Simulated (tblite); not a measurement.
# As3P (PAsAsAs tetrahedron) at IPEA1-xTB (ddCOSMO ε = 4.81)

What is the vertical ionisation energy of As3P (PAsAsAs tetrahedron) at IPEA1-xTB (ddCOSMO ε = 4.81)? Input form: a Python script.

Program for the calculation: tblite 0.8.0.

1 further run of the same task is left out (set aside as unsound or not needed).

### Step 1. Starting point

The species is As3P (4 atoms), meant as a singlet with charge 0. Geometry: a GFN2-xTB relaxation, a rough one for these elements and not checked as a minimum.

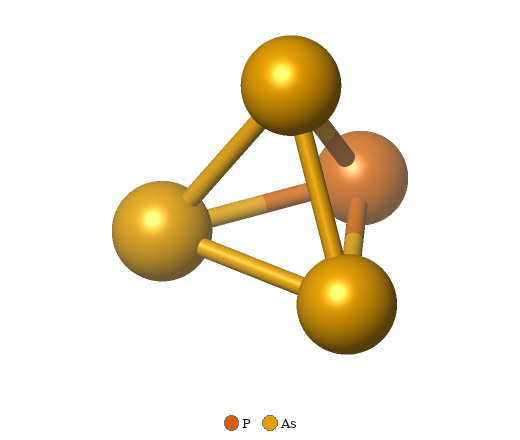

The structure, seen from a chosen angle (phosphorus orange, arsenic amber).

### Step 2. The energy at IPEA1-xTB (ddCOSMO ε = 4.81)

Contents of molecule.xyz:

```xyz
4

P     -1.088490    -0.045980     0.827400
As     1.176200    -0.329550     0.775030
As     0.106200     1.337900    -0.539990
As    -0.193920    -0.962360    -1.062430
```

Contents of run.py:

```python
"""IPEA1-xTB single point"""
import json
import numpy as np
from tblite.interface import Calculator
from tblite.interface import symbols_to_numbers

symbols = list(map(str, np.loadtxt("molecule.xyz", skiprows=2, usecols=0, dtype=str, ndmin=1)))
numbers = np.array(symbols_to_numbers(symbols))
positions = np.loadtxt("molecule.xyz", skiprows=2, usecols=(1, 2, 3), ndmin=2) / 0.52917721

calc = Calculator("IPEA1-xTB", numbers, positions, charge=0, uhf=0)
calc.add("ddX-solvation", 4.81, "cosmo")
res = calc.singlepoint()

print(f"Energy: {res.get('energy') * 27.211386:.8f} eV")
eps = np.atleast_2d(res.get("orbital-energies")) * 27.211386
occ = np.atleast_2d(res.get("orbital-occupations"))
filled = occ.sum(axis=0) if eps.shape[0] == 1 else occ[0]
homo = np.nonzero(filled > 0.5)[0].max()
print(f"HOMO {eps[0, homo]:.4f} eV")
if homo + 1 < eps.shape[1]:
    print(f"LUMO {eps[0, homo + 1]:.4f} eV, gap {eps[0, homo + 1] - eps[0, homo]:.4f} eV")
mu = res.get("dipole") * 2.541746
print(f"|mu|: {np.linalg.norm(mu):.4f} D, components " + " ".join(f"{c:.4f}" for c in mu))
q = res.get("charges")
print("Charges:", " ".join(f"{s}{i + 1}={c:+.4f}" for i, (s, c) in enumerate(zip(symbols, q))))
out = {k: np.asarray(res.get(k)).tolist() for k in ("energy", "gradient", "charges", "dipole", "orbital-energies", "orbital-occupations")}
out.update(symbols=symbols, positions=(positions * 0.529177210903).tolist())
json.dump(out, open("results.json", "w"))
```

The run is started by

```sh
$ python run.py
```

Standard output:

```text
------------------------------------------------------------
  cycle        total energy    energy error   density error
------------------------------------------------------------
      1     -11.10019688730  -1.1122453E+01   1.9117246E-01
      2     -11.10010828584   8.8601465E-05   1.1668667E-01
      3     -11.09545997584   4.6483100E-03   4.8900519E-02
      4     -11.10024484368  -4.7848678E-03   4.3119866E-03
      5     -11.10026378892  -1.8945244E-05   1.4676817E-03
      6     -11.10026572095  -1.9320265E-06   1.0839017E-04
      7     -11.10026574138  -2.0431319E-08   4.1995438E-06
------------------------------------------------------------

 total:                                   0.034 sec
Energy: -302.05361579 eV
HOMO -10.9688 eV
LUMO -7.4089 eV, gap 3.5599 eV
|mu|: 1.3432 D, components 1.0686 0.0447 -0.8126
Charges: P1=-0.0098 As2=+0.0033 As3=+0.0033 As4=+0.0033
```

It took 0.16 s on 1 thread of Intel Xeon Platinum 8375C at 2.90GHz (Ice Lake), shared host.

### Step 3. The doublet cation

Contents of geom.xyz:

```xyz
4

P     -1.088490    -0.045980     0.827400
As     1.176200    -0.329550     0.775030
As     0.106200     1.337900    -0.539990
As    -0.193920    -0.962360    -1.062430
```

Contents of run.py:

```python
# IPEA1-xTB single point
import json
import numpy as np
from tblite.interface import Calculator
from tblite.interface import symbols_to_numbers

symbols = list(map(str, np.loadtxt("geom.xyz", skiprows=2, usecols=0, dtype=str, ndmin=1)))
numbers = np.array(symbols_to_numbers(symbols))
positions = np.loadtxt("geom.xyz", skiprows=2, usecols=(1, 2, 3), ndmin=2) / 0.52917721

tb = Calculator("IPEA1-xTB", numbers, positions, charge=1, uhf=1)
tb.add("ddX-solvation", 4.81, "cosmo")
wfn = tb.singlepoint()

print(f"Energy: {wfn.get('energy') * 627.5095:.8f} kcal/mol")
eps = np.atleast_2d(wfn.get("orbital-energies")) * 27.211386
occ = np.atleast_2d(wfn.get("orbital-occupations"))
filled = occ.sum(axis=0) if eps.shape[0] == 1 else occ[0]
homo = np.nonzero(filled > 0.5)[0].max()
print("  MO   occupation   energy/eV")
for i in range(max(0, homo - 4), min(eps.shape[1], homo + 5)):
    print(f"{i + 1:4d} {filled[i]:10.4f} {eps[0, i]:12.4f}")
mu = wfn.get("dipole") * 2.541746
print(f"|mu|: {np.linalg.norm(mu):.4f} D, components " + " ".join(f"{c:.4f}" for c in mu))
q = wfn.get("charges")
print("Charges:", " ".join(f"{s}{i + 1}={c:+.4f}" for i, (s, c) in enumerate(zip(symbols, q))))
out = {k: np.asarray(wfn.get(k)).tolist() for k in ("energy", "gradient", "charges", "dipole", "orbital-energies", "orbital-occupations")}
out.update(symbols=symbols, positions=(positions * 0.529177210903).tolist())
json.dump(out, open("results.json", "w"))
```

The run is started by

```sh
$ python run.py
```

Standard output:

```text
------------------------------------------------------------
  cycle        total energy    energy error   density error
------------------------------------------------------------
      1     -10.60458132445  -1.0626837E+01   2.2881902E-01
      2     -10.29971910415   3.0486222E-01   3.4810501E-01
      3     -10.64273069888  -3.4301159E-01   1.1010872E-01
      4     -10.65337796615  -1.0647267E-02   8.0406657E-03
      5     -10.65344518128  -6.7215136E-05   6.0089819E-03
      6     -10.65351921964  -7.4038353E-05   1.5578773E-03
      7     -10.65352264422  -3.4245861E-06   5.0162166E-04
      8     -10.65352308182  -4.3759727E-07   1.3431771E-04
      9     -10.65352311262  -3.0796290E-08   4.9063646E-05
     10     -10.65352311609  -3.4773464E-09   1.6120978E-05
------------------------------------------------------------

 total:                                   0.041 sec
Energy: -6685.18696382 kcal/mol
  MO   occupation   energy/eV
   6     2.0000     -14.2730
   7     2.0000     -14.0883
   8     2.0000     -13.7962
   9     1.5004     -13.4931
  10     1.4996     -13.4930
  11     0.0000      -9.9475
  12     0.0000      -9.9471
  13     0.0000      -9.9316
  14     0.0000      -7.1572
|mu|: 1.2575 D, components 1.0005 0.0412 -0.7606
Charges: P1=+0.2049 As2=+0.2651 As3=+0.2650 As4=+0.2651
```

Run time: 0.16 s. Hardware: 1 thread of Intel Xeon Platinum 8375C at 2.90GHz (Ice Lake), shared host.

### Step 4. Summary of results

At IPEA1-xTB (ddCOSMO ε = 4.81):

| quantity | value |
| --- | --- |
| singlet As3P: total energy | -11.10027 Eh |
| singlet As3P: dipole moment | 1.34 D |
| singlet As3P: HOMO energy | -10.97 eV |
| singlet As3P: LUMO energy | -7.41 eV |
| singlet As3P: HOMO–LUMO gap | 3.56 eV |
| singlet As3P: largest force on an atom | 1.664 eV/Å |
| doublet cation: total energy | -10.65352 Eh |
| doublet cation: HOMO energy (as the program lists it) | -13.49 eV |
| doublet cation: LUMO energy (as the program lists it) | -9.95 eV |
| doublet cation: largest force on an atom | 1.820 eV/Å |
| vertical ionisation energy (to the doublet cation) | 12.156 eV |

**Reading.** Removing an electron at fixed nuclei costs 12.16 eV (280 kcal/mol). The largest force (singlet As3P) is 1.66 eV/Å: the shape isn't a stationary point for this species at this level. The continuum is in equilibrium with both charges, so this lies below a true vertical value in solution, where the slow polarisation stays frozen. No empirical shift is applied, and without it xTB methods put this difference several eV too high.
